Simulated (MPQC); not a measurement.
**triplet HOI: a chain of runs**

We compute a single-point energy (triplet HOI, ZAPT2/STO-3G), then a single-point energy (singlet HOI, MP2/3-21G), then a single-point energy (singlet HOI, MP2/6-311G**) of HIO. 

The calculation is run with MPQC 2.3.1.

1 further run of the same task is left out (set aside as unsound or not needed).

### Step 1. The molecule

The species is HOI (3 atoms), meant as a triplet with charge 0. SMILES of the parent species: `OI`. Geometry: relaxed at GFN2-xTB. That shape belongs to the parent species and isn't relaxed for this state.

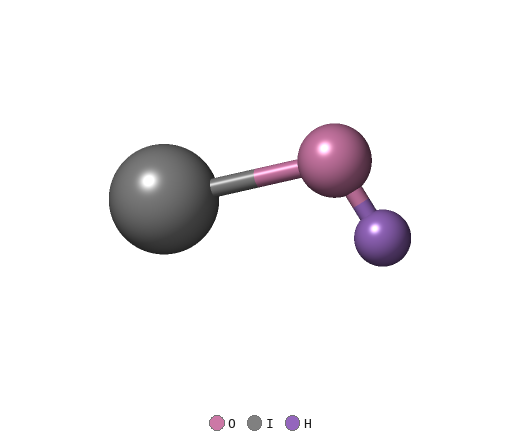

Viewed from a chosen angle; oxygen pink, iodine grey, hydrogen purple.

### Step 2. The energy at ZAPT2/STO-3G (run 1)

run.in

```
% emacs should use -*- KeyVal -*- mode
molecule<Molecule>: (
    symmetry = c1
    unit = angstrom
    { atoms geometry } = {
        O  [ -0.369370 -0.455690 -0.248440 ]
        I  [ 1.250560 0.124650 0.698370 ]
        H  [ -0.881190 0.331040 -0.449930 ]
    }
)
basis<GaussianBasisSet>: (
    name = "STO-3G"
    molecule = $:molecule
    basisdir = "."
    puream = yes
)
mpqc: (
    checkpoint = no
    savestate = no
    restart = no
    do_energy = yes
    do_gradient = no
    optimize = no
    mole<MBPT2>: (
        molecule = $:molecule
        basis = $:basis
        memory = 1000000000
        method = zapt
        nfzc = 19
        reference<HSOSHF>: (
            molecule = $:molecule
            basis = $:basis
            total_charge = 0
            multiplicity = 3
            memory = 1000000000
            print_evals = yes
            maxiter = 70
            value_accuracy = 1e-08
        )
    )
)
```

The basis set STO-3G is read from a file made from the Basis Set Exchange's data (not shown).

Command:

```console
$ mpqc -o run.out run.in
```

Standard output:

```text
MPQC: Massively Parallel Quantum Chemistry
                                   Version 2.3.1

  Using IntegralV3 by default for molecular integrals evaluation

  HSOSSCF::init: total charge = 0

  docc = [ 30 ]
  socc = [ 2 ]

  Molecular formula HIO

  MPQC options:
    matrixkit     = <ReplSCMatrixKit>
    restart       = no
    checkpoint    = no
    savestate     = no
    do_energy     = yes
    do_gradient   = no
    optimize      = no
    write_pdb     = no
    print_mole    = yes
    print_timings = yes

    Using symmetric orthogonalization.
  n(basis):            33
  Maximum orthogonalization residual = 1.82574
  Minimum orthogonalization residual = 0.326589
  Using symmetric orthogonalization.
  n(basis):            33
  Maximum orthogonalization residual = 1.82574
  Minimum orthogonalization residual = 0.326589
  Just entered OPT2 program (opt2_v1)
  Minimum memory required:        28628 Bytes
  Batch size:                     13
   npass  rest  nbasis  nshell  nfuncmax  ndocc  nsocc  nvir  nfzc  nfzv
     1      0     33      15       5       11      2     3      19    0

  SCF::compute: energy accuracy = 1.0000000e-08

  nuclear repulsion energy =  130.1912791021

  Starting from core Hamiltonian guess

  Beginning iterations.  Basis is STO-3G.
  iter     1 energy = -6924.0491002472 delta = 6.10972e-01
  iter     2 energy = -6924.7804026810 delta = 7.88011e-02
  iter     3 energy = -6924.9057016667 delta = 4.17066e-02
  iter     4 energy = -6924.9156287637 delta = 7.98480e-03
  iter     5 energy = -6924.9170527784 delta = 2.80285e-03
  iter     6 energy = -6924.9184963622 delta = 2.68000e-03
  iter     7 energy = -6924.9161361966 delta = 4.49423e-03
  iter     8 energy = -6924.9122046525 delta = 8.92026e-03
  iter     9 energy = -6924.9204994049 delta = 1.74911e-02
  iter    10 energy = -6924.9181518332 delta = 5.13677e-03
  [... 50 further iterations ...]
  iter    61 energy = -6924.9160984082 delta = 1.58926e-02
  iter    62 energy = -6924.9152622818 delta = 3.35328e-03
  iter    63 energy = -6924.9184901747 delta = 6.42488e-03
  iter    64 energy = -6924.9126849872 delta = 1.20783e-02
  iter    65 energy = -6924.9122805190 delta = 1.59420e-03
  iter    66 energy = -6924.9122800704 delta = 3.18642e-04
  iter    67 energy = -6924.9119948126 delta = 1.10046e-03
  iter    68 energy = -6924.9112593549 delta = 1.70625e-03
  iter    69 energy = -6924.9163741186 delta = 1.24637e-02
  iter    70 energy = -6924.9132796213 delta = 7.68730e-03

  A
        1 -1164.42779    2.00000
        2 -177.16832    2.00000
        3 -168.45041    2.00000
        4 -168.45014    2.00000
        5 -168.44979    2.00000
        6  -35.61532    2.00000
        7  -32.55164    2.00000
        8  -32.55067    2.00000
        9  -32.54875    2.00000
       10  -23.36862    2.00000
       11  -23.36848    2.00000
       12  -23.36698    2.00000
       13  -23.36589    2.00000
       14  -23.36561    2.00000
       15  -20.26306    2.00000
       16   -6.55969    2.00000
       17   -5.16524    2.00000
       18   -5.16207    2.00000
       19   -5.15387    2.00000
       20   -1.97363    2.00000
       21   -1.97162    2.00000
       22   -1.96502    2.00000
       23   -1.96194    2.00000
       24   -1.96121    2.00000
       25   -1.26194    2.00000
       26   -0.67664    2.00000
       27   -0.55059    2.00000
       28   -0.40642    2.00000
       29   -0.39176    2.00000
       30   -0.27494    2.00000
       31   -0.11089    1.00000
       32    0.07646    1.00000
       33    0.65602    0.00000

  HOMO is    32   A =   0.076461
  LUMO is    33   A =   0.656015

  total scf energy = -6924.9132796213

  SCF::compute: energy accuracy = 1.0000000e-08

  nuclear repulsion energy =  130.1912791021

  Beginning iterations.  Basis is STO-3G.
  iter     1 energy = -6924.9180559583 delta = 6.14370e-01
  iter     2 energy = -6924.9182519297 delta = 2.10215e-03
  iter     3 energy = -6924.9183735922 delta = 2.57108e-04
  iter     4 energy = -6924.9182981298 delta = 1.51069e-04
  iter     5 energy = -6924.9172596213 delta = 1.97673e-03
  iter     6 energy = -6924.9126015623 delta = 1.01411e-02
  iter     7 energy = -6924.9110209080 delta = 4.07117e-03
  iter     8 energy = -6924.9073017078 delta = 6.57147e-03
  iter     9 energy = -6924.9095995638 delta = 3.94786e-03
  iter    10 energy = -6924.9094196986 delta = 4.80438e-04
  [... 50 further iterations ...]
  iter    61 energy = -6924.9145210765 delta = 1.25794e-03
  iter    62 energy = -6924.9157689361 delta = 5.50782e-03
  iter    63 energy = -6924.9126261430 delta = 1.10473e-02
  iter    64 energy = -6924.9123189846 delta = 3.45288e-03
  iter    65 energy = -6924.9138572310 delta = 5.89473e-03
  iter    66 energy = -6924.9140205808 delta = 4.60401e-03
  iter    67 energy = -6924.9137294294 delta = 8.45237e-04
  iter    68 energy = -6924.9150879637 delta = 3.74534e-03
  iter    69 energy = -6924.9132475860 delta = 4.49839e-03
  iter    70 energy = -6924.9134586628 delta = 9.61760e-03

  A
        1 -1164.43475    2.00000
        2 -177.17518    2.00000
        3 -168.45735    2.00000
        4 -168.45696    2.00000
        5 -168.45665    2.00000
        6  -35.62203    2.00000
        7  -32.55864    2.00000
        8  -32.55714    2.00000
        9  -32.55540    2.00000
       10  -23.37552    2.00000
       11  -23.37526    2.00000
       12  -23.37393    2.00000
       13  -23.37236    2.00000
       14  -23.37216    2.00000
       15  -20.23772    2.00000
       16   -6.56598    2.00000
       17   -5.17265    2.00000
       18   -5.16745    2.00000
       19   -5.15993    2.00000
       20   -1.98031    2.00000
       21   -1.97817    2.00000
       22   -1.97215    2.00000
       23   -1.96737    2.00000
       24   -1.96703    2.00000
       25   -1.24858    2.00000
       26   -0.67264    2.00000
       27   -0.54053    2.00000
       28   -0.39979    2.00000
       29   -0.38160    2.00000
       30   -0.27760    2.00000
       31   -0.11954    1.00000
       32    0.08492    1.00000
       33    0.66924    0.00000

  HOMO is    32   A =   0.084917
  LUMO is    33   A =   0.669237

  total scf energy = -6924.9134586628
ERROR: SC EXCEPTION RAISED:
terminate called after throwing an instance of 'sc::ToleranceExceeded'
```

It took 1.7 s on 1 thread of Arm Neoverse V1, shared host.

No converged result was reached.

### Step 3. The singlet: a single-point energy at MP2/3-21G (run 2)

run.in: that of step 2 with these lines changed.

```diff
@@ -11,3 +11,3 @@
 basis<GaussianBasisSet>: (
-    name = "STO-3G"
+    name = "3-21G"
     molecule = $:molecule
@@ -27,5 +27,5 @@
         memory = 1000000000
-        method = zapt
+        method = mp
         nfzc = 19
-        reference<HSOSHF>: (
+        reference<CLHF>: (
             molecule = $:molecule
@@ -33,3 +33,2 @@
             total_charge = 0
-            multiplicity = 3
             memory = 1000000000
```

The basis set 3-21G is read from a file made from the Basis Set Exchange's data (not shown).

Command:

```console
$ mpqc -o run.out run.in
```

Standard output:

```text
MPQC: Massively Parallel Quantum Chemistry
                                   Version 2.3.1

  Using IntegralV3 by default for molecular integrals evaluation

  CLSCF::init: total charge = 0

  docc = [ 31 ]
  nbasis = 42

  Molecular formula HIO

  MPQC options:
    matrixkit     = <ReplSCMatrixKit>
    restart       = no
    checkpoint    = no
    savestate     = no
    do_energy     = yes
    do_gradient   = no
    optimize      = no
    write_pdb     = no
    print_mole    = yes
    print_timings = yes

    Using symmetric orthogonalization.
  n(basis):            42
  Maximum orthogonalization residual = 3.06559
  Minimum orthogonalization residual = 0.102201
  Using symmetric orthogonalization.
  n(basis):            42
  Maximum orthogonalization residual = 3.06559
  Minimum orthogonalization residual = 0.102201

  Entered memgrp based MP2 routine
  Static memory used per node:    17472 Bytes
  Minimum memory required:        475360 Bytes
  Batch size:                     12
   npass  rest  nbasis  nshell  nfuncmax
    1      0     42       20       5
   nocc   nvir   nfzc   nfzv
    31     11     19     0

  SCF::compute: energy accuracy = 1.0000000e-08

  nuclear repulsion energy =  130.1912791021

  integral intermediate storage = 195662 bytes
  integral cache = 999789890 bytes
  Starting from core Hamiltonian guess

  Beginning iterations.  Basis is 3-21G.
  iter     1 energy = -6958.2936195654 delta = 4.56334e-01
  iter     2 energy = -6962.0109425366 delta = 9.62234e-02
  iter     3 energy = -6962.1856203837 delta = 4.25795e-02
  iter     4 energy = -6962.2792494759 delta = 1.30694e-02
  iter     5 energy = -6962.2798322365 delta = 1.54350e-03
  iter     6 energy = -6962.2799043100 delta = 5.33162e-04
  iter     7 energy = -6962.2799133868 delta = 1.97267e-04
  iter     8 energy = -6962.2799175433 delta = 1.25590e-04
  iter     9 energy = -6962.2799177377 delta = 4.40798e-05
  iter    10 energy = -6962.2799177074 delta = 5.90896e-06
  iter    11 energy = -6962.2799177063 delta = 1.77507e-06
  iter    12 energy = -6962.2799177087 delta = 8.74304e-07
  iter    13 energy = -6962.2799177077 delta = 1.03330e-07
  iter    14 energy = -6962.2799177077 delta = 1.01351e-08

  A
        1 -1170.03584    2.00000
        2 -180.07759    2.00000
        3 -168.32031    2.00000
        4 -168.31903    2.00000
        5 -168.31899    2.00000
        6  -37.84788    2.00000
        7  -32.74041    2.00000
        8  -32.73521    2.00000
        9  -32.73508    2.00000
       10  -24.19170    2.00000
       11  -24.18962    2.00000
       12  -24.18951    2.00000
       13  -24.18418    2.00000
       14  -24.18418    2.00000
       15  -20.47695    2.00000
       16   -7.27659    2.00000
       17   -5.41174    2.00000
       18   -5.39737    2.00000
       19   -5.39681    2.00000
       20   -2.45619    2.00000
       21   -2.44946    2.00000
       22   -2.44882    2.00000
       23   -2.43269    2.00000
       24   -2.43269    2.00000
       25   -1.34253    2.00000
       26   -0.84786    2.00000
       27   -0.64908    2.00000
       28   -0.54211    2.00000
       29   -0.50643    2.00000
       30   -0.37451    2.00000
       31   -0.36231    2.00000
       32    0.07485    0.00000
       33    0.29939    0.00000
       34    0.51811    0.00000
       35    0.56688    0.00000
       36    0.56978    0.00000
       37    0.58241    0.00000
       38    1.23231    0.00000
       39    1.76479    0.00000
       40    1.85119    0.00000
       41    1.97995    0.00000
       42    2.95672    0.00000

  HOMO is    31   A =  -0.362307
  LUMO is    32   A =   0.074853

  total scf energy = -6962.2799177077

  Size of global distributed array:       5249664 Bytes
  Beginning pass 1
  Begin loop over shells (erep, 1.+2. q.t.)
    working on shell pair (  0   0),  0.000% complete (0 of 210)
    working on shell pair (  6   0), 10.000% complete (21 of 210)
    working on shell pair (  8   6), 20.000% complete (42 of 210)
    working on shell pair ( 10   8), 30.000% complete (63 of 210)
    working on shell pair ( 12   6), 40.000% complete (84 of 210)
    working on shell pair ( 14   0), 50.000% complete (105 of 210)
    working on shell pair ( 15   6), 60.000% complete (126 of 210)
    working on shell pair ( 16  11), 70.000% complete (147 of 210)
    working on shell pair ( 17  15), 80.000% complete (168 of 210)
    working on shell pair ( 18  18), 90.000% complete (189 of 210)
  End of loop over shells
  Begin third q.t.
  End of third q.t.
  Begin fourth q.t.
  End of fourth q.t.

  Largest first order coefficients (unique):
     1  -0.07755904 29   A 29   A -> 32   A 32   A (+-+-)
     2  -0.03416882 27   A 27   A -> 33   A 33   A (+-+-)
     3  -0.03233306 28   A 28   A -> 39   A 39   A (+-+-)
     4  -0.02458640 30   A 30   A -> 36   A 36   A (+-+-)
     5  -0.02415141 27   A 27   A -> 38   A 38   A (+-+-)
     6  -0.02372705 30   A 30   A -> 32   A 32   A (+-+-)
     7  -0.02353049 31   A 31   A -> 35   A 35   A (+-+-)
     8   0.02259254 29   A 27   A -> 32   A 33   A (+-+-)
     9  -0.02233547 31   A 31   A -> 32   A 32   A (+-+-)
    10   0.02191635 29   A 29   A -> 37   A 32   A (+-+-)

  RHF energy [au]:                   -6962.279917707704
  MP2 correlation energy [au]:         -0.150365779229
  MP2 energy [au]:                   -6962.430283486933
Value of the MolecularEnergy: -6962.4302834869

  MBPT2:
    Function Parameters:
      value_accuracy    = 5.527420e-07 (1.000000e-06) (computed)
      gradient_accuracy = 0.000000e+00 (1.000000e-06)
      hessian_accuracy  = 0.000000e+00 (1.000000e-04)

    Molecule:
      Molecular formula: HIO
      molecule<Molecule>: (
        symmetry = c1
        unit = "angstrom"
        {  n atoms                        geometry                     }={
           1     O [   -0.3693700000    -0.4556900000    -0.2484400000]
           2     I [    1.2505600000     0.1246500000     0.6983700000]
           3     H [   -0.8811900000     0.3310400000    -0.4499300000]
        }
      )
      Atomic Masses:
         15.99491  126.90450    1.00783

    Electronic basis:
      GaussianBasisSet:
        nbasis = 42
        nshell = 20
        nprim  = 45
        name = "3-21G"
    Reference Wavefunction:
      Function Parameters:
        value_accuracy    = 5.527420e-09 (1.000000e-08) (computed)
        gradient_accuracy = 0.000000e+00 (1.000000e-06)
        hessian_accuracy  = 0.000000e+00 (1.000000e-04)

      Molecule:
        Molecular formula: HIO
        molecule<Molecule>: (
          symmetry = c1
          unit = "angstrom"
          {  n atoms                        geometry                     }={
             1     O [   -0.3693700000    -0.4556900000    -0.2484400000]
             2     I [    1.2505600000     0.1246500000     0.6983700000]
             3     H [   -0.8811900000     0.3310400000    -0.4499300000]
          }
        )
        Atomic Masses:
           15.99491  126.90450    1.00783

      Electronic basis:
        GaussianBasisSet:
          nbasis = 42
          nshell = 20
          nprim  = 45
          name = "3-21G"
      SCF Parameters:
        maxiter = 70
        density_reset_frequency = 10
        level_shift = 0.000000

      CLSCF Parameters:
        charge = 0
        ndocc = 31
        docc = [ 31 ]

                            CPU Wall
mpqc:                      1.15 1.15
  calc:                    1.15 1.15
    mp2-mem:               1.15 1.15
      mp2 passes:          0.33 0.33
        3. q.t.:           0.01 0.01
        4. q.t.:           0.00 0.00
        compute ecorr:     0.00 0.00
        divide (ia|jb)'s:  0.00 0.00
        erep+1.qt+2.qt:    0.31 0.31
      vector:              0.81 0.81
        density:           0.00 0.00
        evals:             0.01 0.01
        extrap:            0.00 0.00
        fock:              0.77 0.77
          accum:           0.00 0.00
          ao_gmat:         0.76 0.76
          init pmax:       0.00 0.00
          local data:      0.00 0.00
          setup:           0.00 0.00
          sum:             0.00 0.00
          symm:            0.00 0.00
  input:                   0.01 0.01
```

It took 1.2 s on 1 thread of Arm Neoverse V1, shared host.

[end of part 1 of 2]
